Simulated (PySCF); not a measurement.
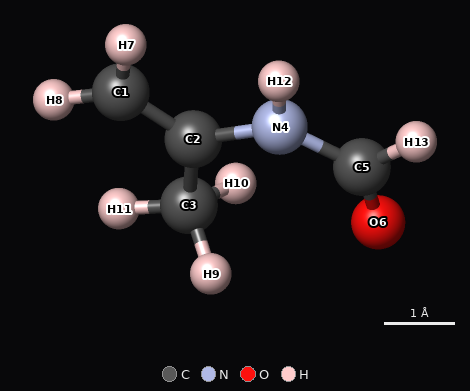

Fig. 1: The structure (ball-and-stick view, seen at a tilt; atoms are numbered from 1 in the order of the input). Bond lengths as drawn: C–C 1.33 to 1.49 Å, C–H 1.07 to 1.11 Å, C–N 1.36 to 1.40 Å, C–O 1.20 Å and H–N 1.01 Å.

NMR shielding calculation of C$_{4}$H$_{7}$NO

C$_{4}$H$_{7}$NO, computed with GIAO PBE0/pcSseg-1 NMR shielding, non-relativistic, gas phase (PySCF 2.14.0).

The geometry comes from this level: GFN2-xTB. Figures and captions count atoms from 1; the log counts them from 0 in places.

Input file
```
{"job": {"kind": "nmr", "xc": "PBE0", "basis": "pcSseg-1"}, "charge": 0, "multiplicity": 1}
C     -0.935103     1.363978     0.836010
C     -0.363369     0.344645     0.202965
C     -1.127472    -0.708576    -0.526315
N      1.035942     0.235709     0.210250
C      1.820013    -0.709590    -0.362384
O      1.472572    -1.663484    -1.007283
H     -0.360581     2.112093     1.355550
H     -2.001684     1.480504     0.852664
H     -0.910609    -1.689850    -0.109288
H     -0.832215    -0.732469    -1.573256
H     -2.193452    -0.512578    -0.455408
H      1.502838     0.974799     0.717588
H      2.888734    -0.494695    -0.158822
```

The first line tells a small driver script what to run in PySCF; the rest is the geometry in Å.

Machine: 1 CPU thread, shared host.

Launched with:
```bash
OMP_NUM_THREADS=1 python <driver script> task.json out
```

Output
```
coarse grid: 10832 points
cycle   1  E = -286.0457869929  dE =  9.736e-01  |g| = 8.583e-01  |ddm| = 3.175e+00
cycle   2  E = -285.4901267772  dE =  5.557e-01  |g| = 1.864e+00  |ddm| = 2.313e+00
cycle   3  E = -286.1899265865  dE = -6.998e-01  |g| = 1.922e-01  |ddm| = 1.805e+00
cycle   4  E = -286.1970995948  dE = -7.173e-03  |g| = 8.595e-02  |ddm| = 2.009e-01
cycle   5  E = -286.1986634434  dE = -1.564e-03  |g| = 2.269e-02  |ddm| = 7.097e-02
cycle   6  E = -286.1987842437  dE = -1.208e-04  |g| = 6.896e-03  |ddm| = 2.244e-02
cycle   7  E = -286.1987942687  dE = -1.002e-05  |g| = 2.615e-03  |ddm| = 6.498e-03
cycle   8  E = -286.1987956940  dE = -1.425e-06  |g| = 5.809e-04  |ddm| = 1.964e-03
final grid: 104640 points
cycle   9  E = -286.2426044425  dE = -1.747e-05  |g| = 1.133e-02  |ddm| = 2.583e-02
cycle  10  E = -286.2425432373  dE =  6.121e-05  |g| = 2.119e-02  |ddm| = 2.122e-02
cycle  11  E = -286.2426296723  dE = -8.643e-05  |g| = 2.404e-03  |ddm| = 1.523e-02
cycle  12  E = -286.2426309364  dE = -1.264e-06  |g| = 1.558e-04  |ddm| = 1.834e-03
cycle  13  E = -286.2426309411  dE = -4.691e-09  |g| = 9.669e-05  |ddm| = 2.633e-04
cycle  14  E = -286.2426309432  dE = -2.163e-09  |g| = 2.375e-05  |ddm| = 9.798e-05
cycle  15  E = -286.2426309433  dE = -9.572e-11  |g| = 1.265e-05  |ddm| = 2.504e-05
```

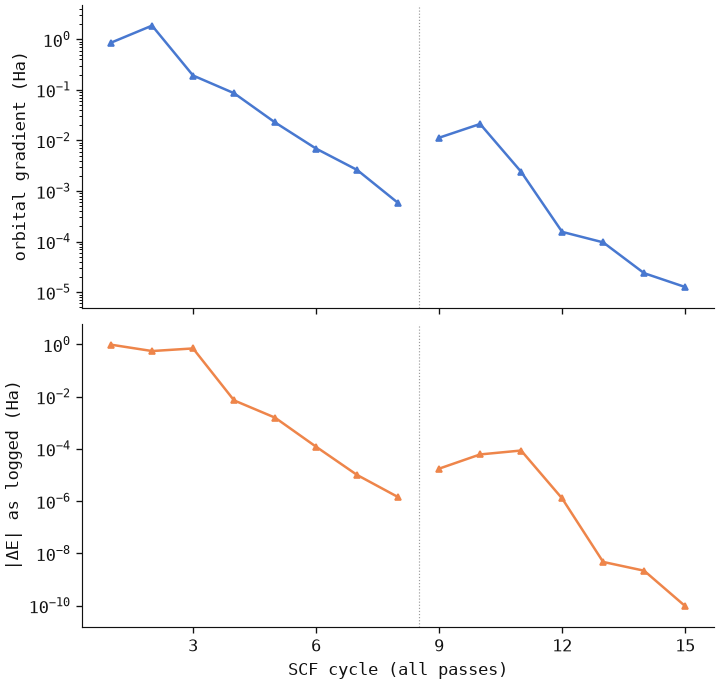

Fig. 2: Convergence of the self-consistent field: orbital gradient and size of the energy change against the SCF cycle. The dotted line marks the change from a coarse to the final integration grid. The first 8 cycles use a coarse grid, the final grid takes over at cycle 9, and the field converges after 15 cycles in all.

```
converged SCF energy = -286.2426309433

GIAO shielding tensors (ppm)
atom      isotropic    diamagn.    paramagn.     s11        s22        s33       span
  0 C       91.510     254.786    -163.276      3.690    123.945    146.896    143.206
  1 C       36.195     255.646    -219.452    -81.692     52.646    137.630    219.322
  2 C      162.833     247.081     -84.247    152.236    158.209    178.054     25.818
  3 N       96.045     332.688    -236.642    -20.158    132.208    176.085    196.243
  4 C       27.993     243.832    -215.840    -71.644     65.513     90.110    161.755
  5 O     -105.080     401.937    -507.018   -443.212   -214.678    342.650    785.862
  6 H       27.529      32.020      -4.490     25.002     25.881     31.705      6.703
  7 H       27.546      31.301      -3.755     25.526     25.669     31.443      5.917
  8 H       28.887      29.879      -0.992     24.787     27.875     34.000      9.214
  9 H       28.887      29.869      -0.982     24.795     27.856     34.008      9.213
 10 H       29.913      29.897       0.016     25.709     29.148     34.883      9.175
 11 H       25.757      35.538      -9.781     22.337     27.372     27.563      5.227
 12 H       23.588      26.212      -2.624     19.283     23.987     27.492      8.209
```

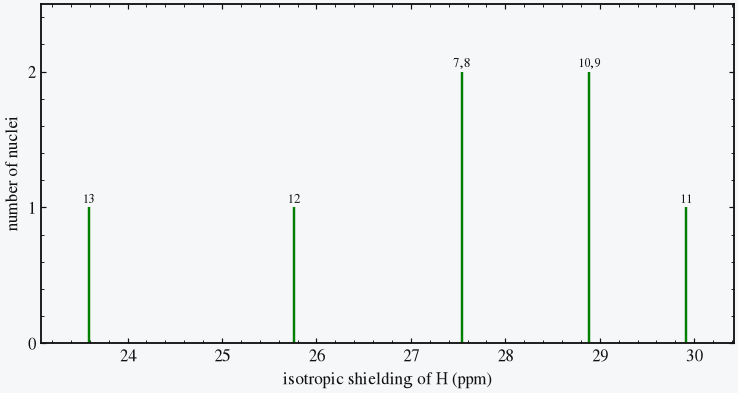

Fig. 3: Isotropic shieldings of the hydrogen nuclei in this fixed geometry, labelled by atom number; shielding grows to the right, so chemical shift grows to the left. The least shielded is H13 (23.6 ppm), the most shielded H11 (29.9 ppm).

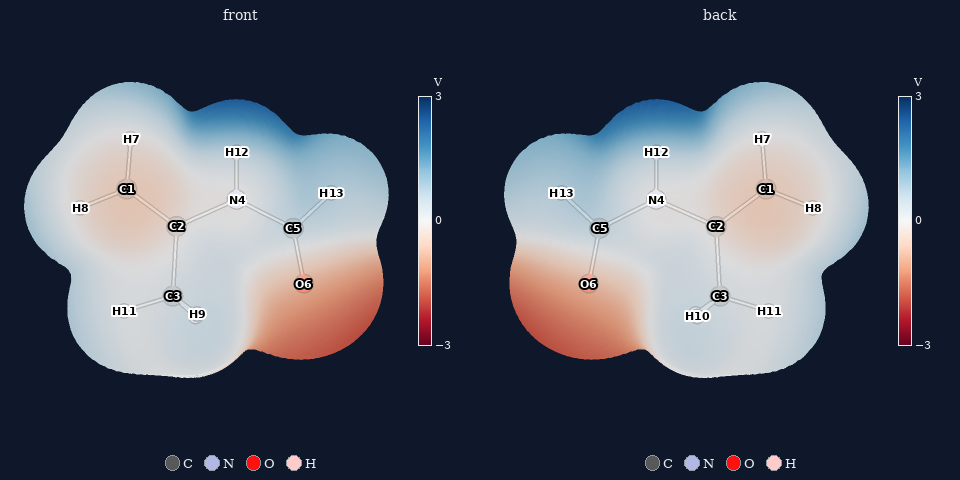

Fig. 4: The electrostatic potential painted on the density surface at 0.002 e/bohr³, seen face on and from behind; red is negative and blue positive. Its dipole moment is 2.94 D.

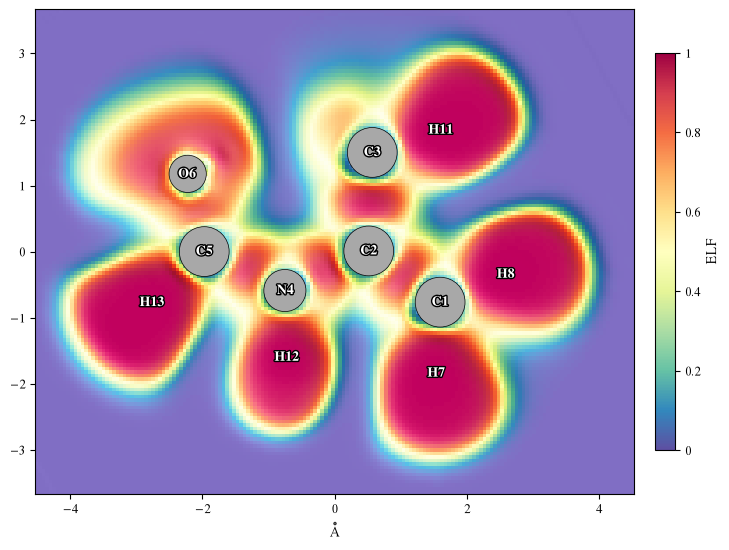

Fig. 5: Electron localisation function on the plane of atoms C5, N4 and H12. Grey discs, where drawn, cover atomic cores. The section cuts through C, N, O and H sites. C–O (1.20 Å): the ELF peaks at about 0.85 between the atoms; a multiple bond by its length, whose ELF region spreads away from the axis. C–C (1.33 Å): the ELF peaks at about 0.90 between the atoms; a double or triple bond. N–H (1.01 Å): the ELF climbs to about 1 towards the hydrogen, as it does in any bond to H (a covalent bond by its length). C–N (1.40 Å): the ELF peaks at about 0.95 between the atoms, which marks a covalent bond.

Summary

| quantity | value |
| --- | --- |
| outcome | converged |
| total energy | −286.242631 hartree |
| HOMO | −6.69 eV |
| LUMO | −0.20 eV |
| dipole moment | 2.94 D |
| isotropic shielding, C | 28.0 to 162.8 ppm |
| isotropic shielding, N | 96.0 ppm |
| isotropic shielding, O | −105.1 ppm |
| isotropic shielding, H | 23.6 to 29.9 ppm |
| wall time | 12 s |
| peak memory | 0.65 GiB |

Hardware: one thread of Intel Xeon 6975P-C. The machine was shared with other jobs.
